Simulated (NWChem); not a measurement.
**SiH3O2 (SMILES O[SiH]O): UB97-D/6-311++G(d,p)**

What is the vertical electron affinity of SiH3O2 at UB97-D/6-311++G**? 

The results are computed with NWChem 7.3.0.

5 further runs of the same task are left out: 3 that didn't finish, 2 set aside as unsound or not needed.

## 1. The system as given

SiH3O2 has 6 atoms, charge 0, and is taken as a doublet. SMILES: `O[SiH]O`. The coordinates come from a PBE0-D4/def2-TZVP relaxation. This is one conformer, not always the lowest.

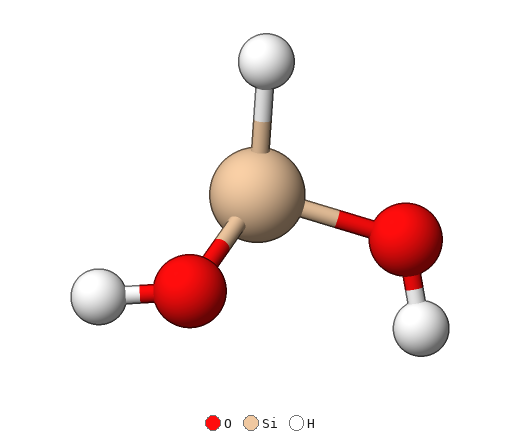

Viewed from a chosen angle; oxygen red, silicon light orange, hydrogen white.

## 2. Energy and forces at UB97-D/6-311++G(d,p)

h3o2si.nw reads:

```
start h3o2si
memory 2200 mb
geometry units angstroms noautoz
  O    -1.186200   -0.443400   -0.202500
  Si    0.358900    0.083300   -0.457100
  O     1.071000    0.255000    1.010900
  H    -1.625300   -0.879000   -0.934700
  H     0.393800    1.459300   -1.043800
  H     0.987700   -0.475200    1.627200
end
basis spherical bse
  * library 6-311++G**
end
dft
  xc becke97-d
  mult 2
  grid fine
  convergence energy 1e-08
  direct
  maxiter 100
  mulliken
  print low
end
task dft gradient
```

On the command line:

```bash
nwchem h3o2si.nw > h3o2si.out
```

Log:

```text
[...]
 d= 0,ls=0.0,diis     1   -441.6404047455 -5.53D+02  1.27D-02  3.48D-01     2.3
[...]
 d= 0,ls=0.0,diis    11   -441.7414608664 -1.13D-09  5.17D-07  3.67D-09    20.7
[...]
         Total DFT energy =     -441.741460866394
      One electron energy =     -832.635660892974
           Coulomb energy =      318.527182697247
    Exchange-Corr. energy =      -39.239856708803
 Nuclear repulsion energy =      111.609005719365
    Dispersion correction =       -0.002131681229
[...]
      Total Density - Mulliken Population Analysis
     ---------------------------------------------
    Atom       Charge   Shell Charges
 -----------   ------   -------------------------------------------------------
    1 O    8     8.43   1.08  0.91  0.98  1.00  2.08  0.82  1.61 -0.15  0.08  0.01
    2 Si  14    13.58   0.79  1.18  0.95  1.03  0.82  0.60  1.98  3.89  0.63  1.01  0.24  0.14  0.02  0.28
    3 O    8     8.43   1.08  0.91  0.98  1.00  2.09  0.83  1.60 -0.15  0.07  0.01
    4 H    1     0.75   0.27  0.33  0.08  0.00  0.07
    5 H    1     1.09   0.25  0.59  0.26 -0.02  0.01
    6 H    1     0.72   0.27  0.33  0.06 -0.00  0.07
[...]
      <S2> =      0.7530 (Exact =     0.7500)
                         DFT ENERGY GRADIENTS
    atom               coordinates                        gradient
                 x          y          z           x          y          z
   1 O      -0.917140   2.454027   0.121856    0.010985  -0.011230  -0.003192
   2 Si      0.962842  -0.021371  -0.170608   -0.021186   0.000875   0.006055
   3 O      -0.789210  -2.563696   0.110003    0.006740   0.014305  -0.003676
   4 H      -0.324910   4.024929  -0.557977    0.000064  -0.005762   0.001379
   5 H       2.805903  -0.212770   1.965142   -0.001342   0.000126  -0.002666
   6 H      -2.309980  -2.635604  -0.873518    0.004739   0.001686   0.002100
 Task  times  cpu:       24.8s     wall:       24.8s
 Total times  cpu:       24.8s     wall:       24.8s
```

It took 26 s on 1 thread of INTEL XEON PLATINUM 8581C at 2.30GHz (Emerald Rapids), shared host; peak memory 0.12 GiB.

## 3. The singlet anion, same level

h3o2si.xyz reads:

```xyz
6
H3O2Si
O     -1.186200    -0.443400    -0.202500
Si     0.358900     0.083300    -0.457100
O      1.071000     0.255000     1.010900
H     -1.625300    -0.879000    -0.934700
H      0.393800     1.459300    -1.043800
H      0.987700    -0.475200     1.627200
```

run.py reads:

```python
from ase.io import read
from ase.calculators.nwchem import NWChem

mol = read('h3o2si.xyz')

calc = NWChem(
    label='h3o2si',
    theory='dft',
    memory='2200 mb',
    basis='6-311++G**',
    basispar='spherical bse',
    charge=-1,
    dft={'xc': 'becke97-d', 'mult': '1', 'grid': 'fine', 'convergence': 'energy 1e-08', 'direct': None, 'iterations': '150', 'mulliken': None},
)
mol.calc = calc

forces = mol.get_forces()
print(f"energy = {mol.get_potential_energy():.6f} eV")
print("forces (eV/A):")
for s, f in zip(mol.symbols, forces):
    print(f"{s:2s} {f[0]:10.5f} {f[1]:10.5f} {f[2]:10.5f}")
print("dipole (e A):", mol.get_dipole_moment().round(4))
```

On the command line:

```bash
export ASE_NWCHEM_COMMAND="nwchem PREFIX.nwi > PREFIX.nwo"
python run.py
```

Log:

```text
energy = -12020.847051 eV
forces (eV/A):
O    -2.46276    0.15231    1.12378
Si    2.04608   -1.94221   -3.54509
O     0.56734    1.02865    2.38172
H     0.20435   -0.15920   -0.19746
H    -0.34643    1.12121    0.34844
H    -0.00859   -0.20075   -0.11143
dipole (e A): [-0.5064  0.1657  0.5832]
```

The calculator wrote h3o2si.nwi:

```
title "h3o2si"

permanent_dir h3o2si

scratch_dir h3o2si

start h3o2si

geometry units angstrom nocenter noautosym noautoz
  O  -1.1861999999999999e+00 -4.4340000000000002e-01 -2.0250000000000001e-01
  Si 3.5890000000000000e-01 8.3299999999999999e-02 -4.5710000000000001e-01
  O  1.0710000000000000e+00 2.5500000000000000e-01 1.0108999999999999e+00
  H  -1.6253000000000000e+00 -8.7900000000000000e-01 -9.3469999999999998e-01
  H  3.9379999999999998e-01 1.4593000000000000e+00 -1.0438000000000001e+00
  H  9.8770000000000002e-01 -4.7520000000000001e-01 1.6272000000000000e+00
end

charge -1

memory 2200 mb

basis spherical bse noprint
   * library 6-311++G**
end

dft
  xc becke97-d
  mult 1
  grid fine
  convergence energy 1e-08
  direct
  iterations 150
  mulliken
end

task dft gradient
```

h3o2si.nwo:

```text
Northwest Computational Chemistry Package (NWChem) 7.3.0
             --------------------------------------------------------

           Job information
           ---------------

    nwchem branch   = 7.3.0
    use scalapack   = T
    input           = h3o2si.nwi
    prefix          = h3o2si.
    data base       = h3o2si/h3o2si.db
    status          = startup
    nproc           =        1

           Memory information
           ------------------

    heap     =     72089598 doubles =      550.0 Mbytes
    stack    =     72089595 doubles =      550.0 Mbytes
    global   =    144179200 doubles =     1100.0 Mbytes (distinct from heap & stack)
    total    =    288358393 doubles =     2200.0 Mbytes
    verify   = yes
    hardfail = no

           Directory information
           ---------------------

  0 permanent = h3o2si
  0 scratch   = h3o2si

                                NWChem Input Module
                                -------------------

                                      h3o2si
                                      ------

 Scaling coordinates for geometry "geometry" by  1.889725989
 (inverse scale =  0.529177249)

                             Geometry "geometry" -> ""
                             -------------------------

 Output coordinates in angstroms (scale by  1.889725989 to convert to a.u.)

[... 18 lines left out ...]
            Nuclear Dipole moment (a.u.)
[... 61 lines left out ...]
  convergence criterion.
[... 17 lines left out ...]
          Convergence on density requested:  1.00D-05
[... 20 lines left out ...]
          Spatial weights used:  Erf1
[... 3 lines left out ...]
          Convergence aids based upon iterative change in
[... 35 lines left out ...]
 Total energy =    -448.777901
[... 1 line left out ...]
 2-e energy   =     294.270022
[... 41 lines left out ...]
         Total DFT energy =     -441.757984698571
[... 1 line left out ...]
           Coulomb energy =      325.476261692486
[... 1 line left out ...]
 Nuclear repulsion energy =      111.609005719365
[... 744 lines left out ...]
          Convergence on energy requested:  1.00D-08
[... 1 line left out ...]
          Convergence on gradient requested:  5.00D-04
[... 21 lines left out ...]
          Convergence Information
[... 2 lines left out ...]
          total energy or number of iterations.
[... 10 lines left out ...]
      Screening Tolerance Information
      -------------------------------
          Density screening/tol_rho:  1.00D-11
          AO Gaussian exp screening on grid/accAOfunc:  18
          CD Gaussian exp screening on grid/accCDfunc:  20
          XC Gaussian exp screening on grid/accXCfunc:  20
          Schwarz screening/accCoul:  1.00D-09

                            NWChem DFT Gradient Module
                            --------------------------

                                      h3o2si

  charge          =  -1.00
  wavefunction    = closed shell

                         DFT ENERGY GRADIENTS

    atom               coordinates                        gradient
                 x          y          z           x          y          z
   1 O      -2.241593  -0.837905  -0.382670    0.047893  -0.002962  -0.021854
   2 Si      0.678223   0.157414  -0.863794   -0.039790   0.037770   0.068941
   3 O       2.023897   0.481880   1.910324   -0.011033  -0.020004  -0.046317
   4 H      -3.071372  -1.661069  -1.766327   -0.003974   0.003096   0.003840
   5 H       0.744174   2.757677  -1.972496    0.006737  -0.021804  -0.006776
   6 H       1.866482  -0.897998   3.074962    0.000167   0.003904   0.002167

                 ----------------------------------------
                 |  Time  |  1-e(secs)   |  2-e(secs)   |
                 ----------------------------------------
                 |  CPU   |       0.01   |       2.49   |
                 ----------------------------------------
                 |  WALL  |       0.01   |       2.49   |
                 ----------------------------------------

 Task  times  cpu:       20.3s     wall:       20.3s
 Total times  cpu:       20.3s     wall:       20.3s
```

Run time: 22 s. Hardware: 1 thread of INTEL XEON PLATINUM 8581C at 2.30GHz (Emerald Rapids), shared host; peak memory 0.12 GiB.

## 4. Results

At UB97-D/6-311++G**:

| quantity | value |
| --- | --- |
| doublet SiH3O2: total energy | -441.74146 Eh |
| doublet SiH3O2: dispersion energy | -5.60 kJ/mol |
| doublet SiH3O2: ⟨S²⟩ | 0.753 |
| doublet SiH3O2: largest force on an atom | 1.134 eV/Å |
| singlet anion: total energy | -441.75798 Eh |
| singlet anion: HOMO energy | 1.85 eV |
| singlet anion: LUMO energy | 2.95 eV |
| singlet anion: HOMO–LUMO gap (to an unbound level, set by the basis) | 1.10 eV |
| singlet anion: dispersion energy | -5.60 kJ/mol |
| singlet anion: largest force on an atom | 4.531 eV/Å |
| vertical electron affinity (to the singlet anion) | 0.450 eV |

In words: At fixed nuclei the extra electron is bound by 0.45 eV (43.4 kJ/mol). The largest force (doublet SiH3O2) is 1.13 eV/Å: the shape isn't a stationary point for this species at this level. The HOMO (singlet anion) lies at positive energy, 1.85 eV, as semi-local functionals often give for anions; only total energies tell whether the electron is bound.
